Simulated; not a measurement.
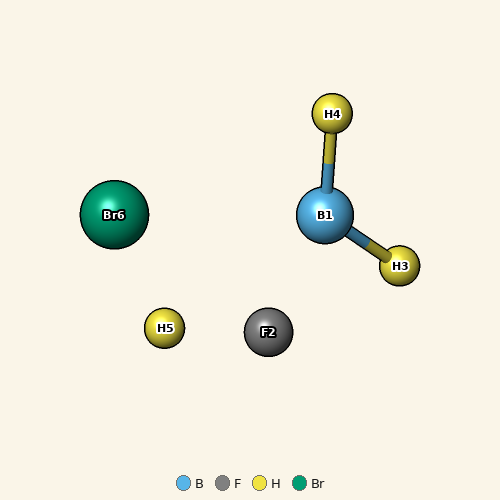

The system is the reacting system BBrFH3 (fragments BFH₂ + BrH where the first distance is long, BBrH₂ + FH where the second is long); the picture shows the reference structure. First axis: distance B1–Br6 (bond that forms). Second axis: distance H5–Br6 (bond that breaks). Relaxed at each point: all other coordinates. Grid: 12 × 12 points. Points are written as (first, second). Energies: kJ/mol, counted from the lowest grid point. Energies and slopes of some neighbouring points disagree (a jump in structure or state, or too coarse a mesh). The reference is spin-restricted, so regions where a bond is pulled apart into radicals lie too high. Theory: RKS B3LYP-D4/def2-SVP.

Its coordinates:

```xyz
6

B    -0.1343    0.3365   -0.5478
F     1.2980    0.0818    0.2909
H    -0.1064   -0.3164   -1.5440
H    -0.4837    1.4600   -0.3604
H     0.6861   -0.5753    1.0820
Br   -1.2598   -0.9866    1.0792
```

Range: distance B1–Br6 (bond that forms) from 1.836 to 3.636 Å; distance H5–Br6 (bond that breaks) from 1.359 to 3.159 Å.

Question: What will the energy surface look like?

Answer: The lowest grid point is at (3.237 Å, 1.449 Å). Some other grid points that lie below all their computed neighbours, which need not make them true minima: (1.926 Å, 2.568 Å) (69 kJ/mol higher). The highest grid point, (3.636 Å, 3.159 Å), lies 360 kJ/mol above the lowest.

```csv
"second ↓, first →",1.836,1.926,2.050,2.191,2.344,2.508,2.680,2.859,3.045,3.237,3.434,3.636
3.159,82,73,81,105,138,176,214,250,282,312,337,360
2.957,81,71,78,100,131,168,204,239,270,298,323,344
2.760,80,70,74,94,124,159,194,227,256,283,305,325
2.568,81,69,72,89,117,150,182,213,241,265,285,302
2.382,83,70,70,85,111,140,171,198,223,243,260,274
2.203,88,73,71,83,105,132,158,182,202,218,229,236
2.031,97,80,74,83,101,123,144,162,175,181,182,182
1.867,114,93,83,87,99,114,126,122,120,120,120,120
1.714,139,113,96,93,94,77,70,65,63,63,63,64
1.573,143,108,77,56,47,35,27,22,20,20,20,20
1.449,132,95,62,47,28,15,7,3,0,0,0,1
1.359,143,105,71,54,35,22,14,9,7,6,7,7
```

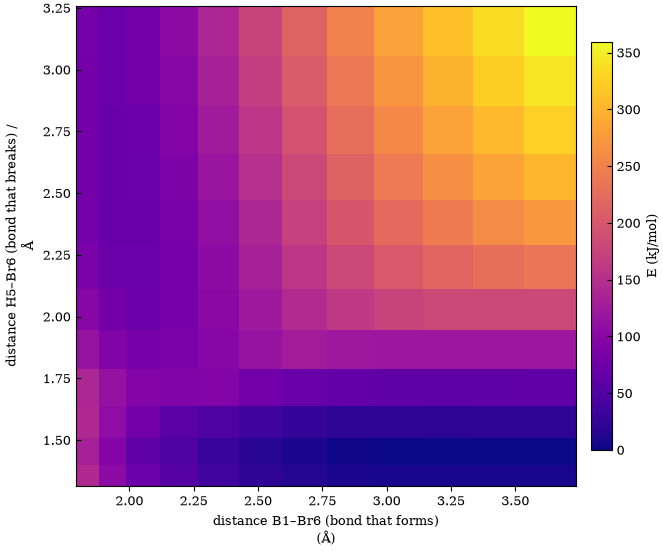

In the figure: one coloured cell a grid point.

Each point was launched as `dft run input.yaml --threads 1 --pin off --max-ram 2560MiB --backend cpu --events-out ev --progress --plain --runs-dir out`. Time for the 144 points that were run: 28 min on 1 thread of Arm Neoverse V2 (shared host).
